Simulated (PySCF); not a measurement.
## Electronic structure of C$_{4}$H$_{9}$BS$_{2}$ in real space

```yaml
atoms:
  - { symbol: C, position_ang: [-2.2720, -0.2804, -0.1213] }
  - { symbol: C, position_ang: [-0.7609, -0.1882, -0.2727] }
  - { symbol: C, position_ang: [-0.0618, -1.1777, 0.6391] }
  - { symbol: S, position_ang: [1.7267, -1.4036, 0.2760] }
  - { symbol: B, position_ang: [2.3126, 0.1458, -0.2900] }
  - { symbol: C, position_ang: [1.4805, 1.4736, -0.4637] }
  - { symbol: S, position_ang: [-0.2455, 1.5227, 0.1500] }
  - { symbol: H, position_ang: [-2.5568, -0.0929, 0.9117] }
  - { symbol: H, position_ang: [-2.6224, -1.2692, -0.4100] }
  - { symbol: H, position_ang: [-2.7558, 0.4621, -0.7510] }
  - { symbol: H, position_ang: [-0.4713, -0.3591, -1.3144] }
  - { symbol: H, position_ang: [-0.1498, -0.8681, 1.6806] }
  - { symbol: H, position_ang: [-0.4921, -2.1737, 0.5267] }
  - { symbol: H, position_ang: [3.4422, 0.1615, -0.5959] }
  - { symbol: H, position_ang: [1.9724, 2.2972, 0.0572] }
  - { symbol: H, position_ang: [1.4464, 1.7589, -1.5202] }
```

Geometry: GFN2-xTB.

Level of theory: PySCF 2.14.0, B3LYP/def2-SVPD, SCF density, gas phase.

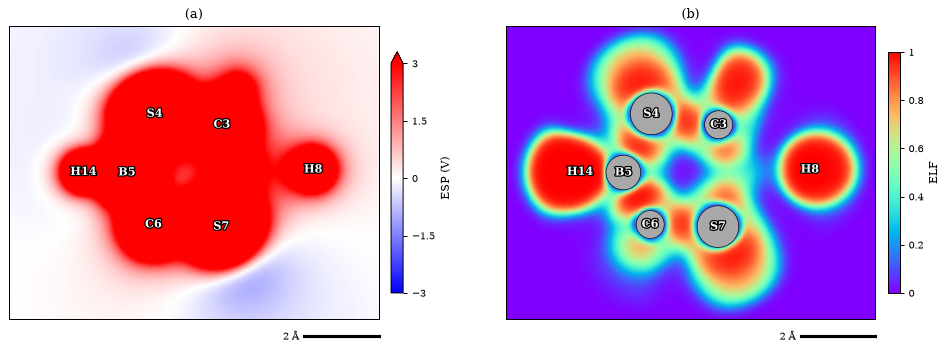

Figure 1. (a) electrostatic potential; (b) electron localisation function on the plane of atoms S4, B5 and H14. Grey discs cover the atomic cores in the ELF map.

**What does the map show?**

The section cuts through C, S, B and H sites. C–B (1.58 Å): the ELF peaks at about 1 between the atoms: localised, covalent bonding. B–S (1.75 Å): the ELF peaks at about 0.95 between the atoms: a covalent bond. C–S (1.83 Å): the ELF peaks at about 0.90 between the atoms; a shared electron pair. B–H (1.17 Å): the ELF climbs to about 1 towards the hydrogen, as it does in any bond to H (a covalent bond by its length). The ELF also peaks beside S7 and S4, away from the bonds: lone-pair regions. In this plane, outside the dense part of the molecule, the potential is most negative (−0.9 V) near S7.

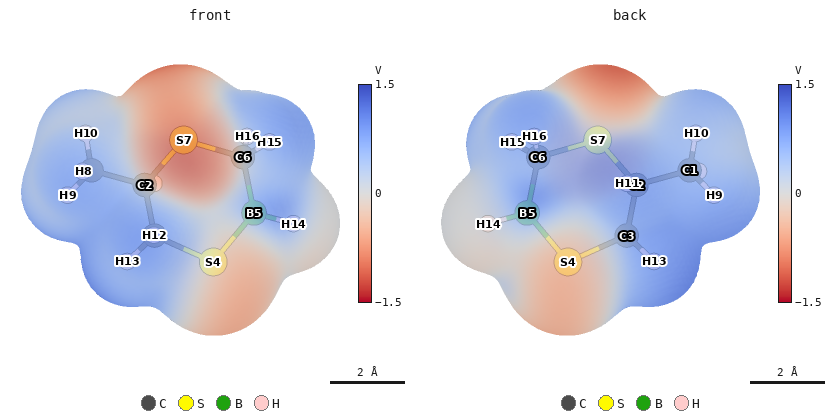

Figure 2. The molecular electrostatic potential painted on the density surface at 0.002 e/bohr³, seen from the front and from behind; the colour scale runs from red (negative) to blue (positive).

**Which sites attract a positive test charge, and which a negative one?**

A positive charge is drawn to the negative regions and a negative charge to the positive ones. The most negative region (about −1.0 V) lies over S7, the most positive (about +1.0 V) over H13.

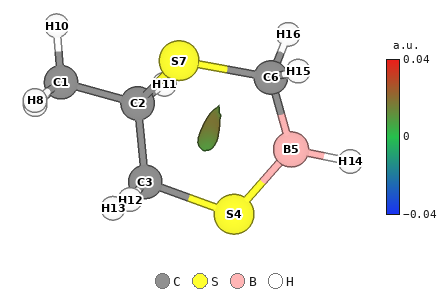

Figure 3. Non-covalent interaction (NCI) plot: the surface where the reduced density gradient is 0.5, for densities under 0.05 a.u., coloured by sign(λ₂)ρ; seen at a tilt.

**What holds or crowds the atoms apart from the covalent bonds?**

Inside the ring or cage of C2, C3, S4, B5, C6 and S7: steric crowding (red).

Time and hardware: the TDDFT B3LYP/def2-SVPD run behind this (16 atoms in its input) took 85 s on one thread of Arm Neoverse N1, with a peak memory of 0.89 GiB. The host was shared, so the time is rough.
